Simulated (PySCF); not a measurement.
Geometry relaxation, with input and output: GaCl

- system: GaCl (Gallium Monochloride)
- method: PBE0-D3(BJ)/def2-SVP geometry optimisation, gas phase (PySCF 2.14.0)

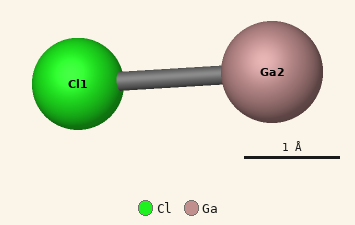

Fig. 1: The starting structure (ball-and-stick view, seen at a tilt; atoms are numbered from 1 in the order of the input). Sticks mark near contacts. Bond lengths as drawn: Cl–Ga 2.20 Å.

The input:
```
{"job": {"xc": "PBE0", "basis": "def2-SVP", "d3": "d3bj", "grid": 1, "maxiter": 30, "shake": 0.01, "kind": "geom"}, "charge": 0, "multiplicity": 1}
Cl     1.106270    -0.028870     0.001840
Ga    -1.088780     0.000050    -0.013970
```

The first line tells a small driver script what to run in PySCF; the rest is the geometry in Å.

Run on 1 CPU thread, shared host.

Launched with:
```bash
OMP_NUM_THREADS=1 python <driver script> task.json out
```

Log:
```
step   0  E = -2384.32304410  max force = 0.005482
step   1  E = -2384.32312483  max force = 0.002483
step   2  E = -2384.32314818  max force = 0.000909
step   3  E = -2384.32315238  max force = 0.000033
optimisation converged
```

Trajectory as extended XYZ (Å, eV, eV/Å), 4 frames, from step=0 to step=3:
```
2
Properties=species:S:1:pos:R:3:forces:R:3 step=0 energy=-64880.73475
Cl    1.1063   -0.0289    0.0018    0.2819  -0.0045   0.0025
Ga   -1.0888    0.0001   -0.0140   -0.2819   0.0045  -0.0025
2
Properties=species:S:1:pos:R:3:forces:R:3 step=1 energy=-64880.73695
Cl    1.1234   -0.0435    0.0069   -0.1277   0.0017  -0.0006
Ga   -1.1037    0.0138   -0.0192    0.1277  -0.0017   0.0006
2
Properties=species:S:1:pos:R:3:forces:R:3 step=2 energy=-64880.73758
Cl    1.1200   -0.0441    0.0073   -0.0467  -0.0004   0.0004
Ga   -1.1003    0.0144   -0.0196    0.0467   0.0004  -0.0004
2
Properties=species:S:1:pos:R:3:forces:R:3 step=3 energy=-64880.73770
Cl    1.1179   -0.0452    0.0079    0.0013  -0.0017   0.0010
Ga   -1.0982    0.0156   -0.0202   -0.0013   0.0017  -0.0010
```

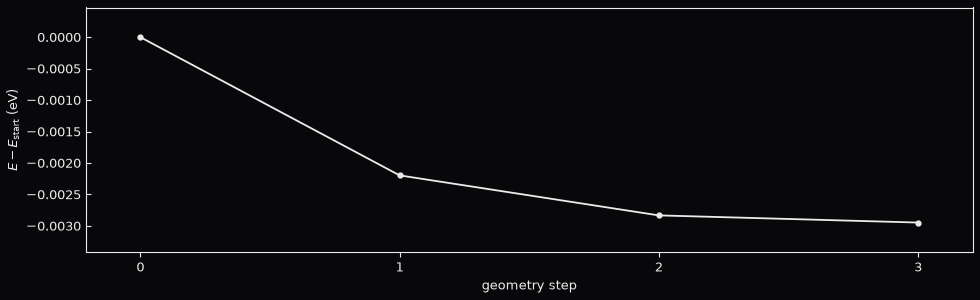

Fig. 2: Progress of the relaxation, step by step (steps are counted from 0). The largest moves after the best rigid fit, 0.011 Å, are those of Cl1 and Ga2. By element the largest moves are Cl 0.011 Å, Ga 0.011 Å. Among the contacts that change: Cl1–Ga2 2.195 → 2.217 Å. Over 3 geometry steps the energy falls by 0.003 eV. Largest force component: 0.28 eV/Å at the start, 0.0017 eV/Å at the end. (Atoms are counted from 1 in the order of the input.)

Key numbers:

- outcome: converged
- total energy: −2384.323152 hartree
- dipole moment: 2.04 D
- point group: Cinfv
- wall time: 3.4 s
- peak memory: 0.27 GiB

Hardware: one thread of Intel Xeon Platinum 8375C. The machine was shared with other jobs.
